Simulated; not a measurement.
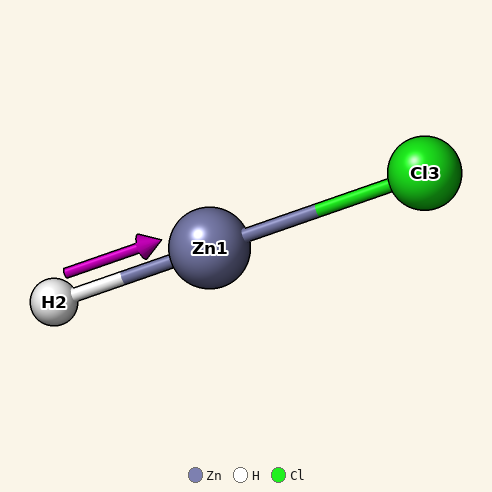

The arrows show one normal mode. Harmonic vibrations computed with RKS PBE0-D4/def2-TZVP at a stationary point of the same level.

What kind of motion is it?

Mostly Zn–H stretching.

Estimate its harmonic wavenumber.

1978 cm⁻¹; it is mode 4 of 4 counted from the lowest.

Cost: the PBE0-D4/def2-TZVP vibrational analysis behind this (3 atoms in its input) took 9.5 s (wall time) on 4 threads of Arm Neoverse V2. The host was shared, and the program was a development build.
